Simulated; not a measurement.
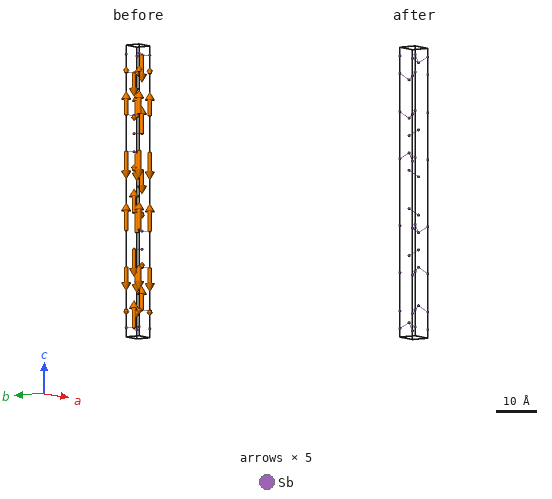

The structure of a crystal of Sb (built on the C_166 type) (coarse preliminary run) before (left) and after (right) a relaxation, at one scale. The orange arrows give the displacements (the part carried along by the change of the cell is left out), magnified 5 times.

The picture is a ball-and-stick view of the conventional cell (3 times the calculation's cell), seen from a free direction. Lengths and directions refer to the drawn axes.

Case: C type (R-3m, No. 166).

Theory: DFT PBE, scalar-relativistic, plane waves, PAW.

Input
```yaml
crystal:
  lattice:
    - [1.7688443239, 1.0212427465, 25.6458523494]
    - [-1.7688443239, 1.0212427465, 25.6458523494]
    - [0.0, -2.0424854931, 25.6458523494]
  atoms:
    - { symbol: Sb, position: [0.239, 0.239, 0.239] }
    - { symbol: Sb, position: [0.761, 0.761, 0.761] }
    - { symbol: Sb, position: [0.094, 0.094, 0.094] }
    - { symbol: Sb, position: [0.906, 0.906, 0.906] }
    - { symbol: Sb, position: [0.031, 0.031, 0.031] }
    - { symbol: Sb, position: [0.969, 0.969, 0.969] }
    - { symbol: Sb, position: [0.365, 0.365, 0.365] }
    - { symbol: Sb, position: [0.635, 0.635, 0.635] }
basis:
  ecutwfc: 420
kpoints:
  mp_grid: { grid: [6, 6, 6] }
hamiltonian:
  xc: pbe
scf:
  occupations: { method: gaussian, width: 0.1 }
  lower_state_search: "off"
output:
  forces: true
  stress: true
  eigenvalues: true
relax:
  adjacent_minimum: "off"
  f_tol: 0.04
  max_steps: 70
  cell: { stress_tol: 0.4 }
```

What changed between the two?

Answer. The largest moves relative to the cell, 1.48 Å, are those of Sb7 and Sb8. Sb8 goes along −c. Cell: a = b 3.538 → 4.191 Å (+18.5 %), c 76.938 → 76.428 Å (−0.7 %). Volume +39.4 %. Among the contacts that change: Sb5–Sb7 2.043 → 2.907 Å, Sb1–Sb4 2.043 → 2.903 Å. Bond angles that change, for instance: Sb7–Sb5–Sb7 119.9° → 92.3°. The space group stays R-3m (No. 166). After 19 accepted moves (21 points after the start) the energy has fallen by 9630 meV per atom. The largest force component goes from 1.9 to 0.02 eV/Å. Pressure: 116.02 GPa at the start and −0.09 GPa at the end. The SCF was repeated twice at an unchanged geometry on a basis and grid sized afresh for the cell, which shifted the energy by 18.5 meV per atom at most.

Cost: the PBE cell relaxation behind this (8 atoms in its input) took 3.4 min on 4 threads (processor not recorded). The program was a development build.
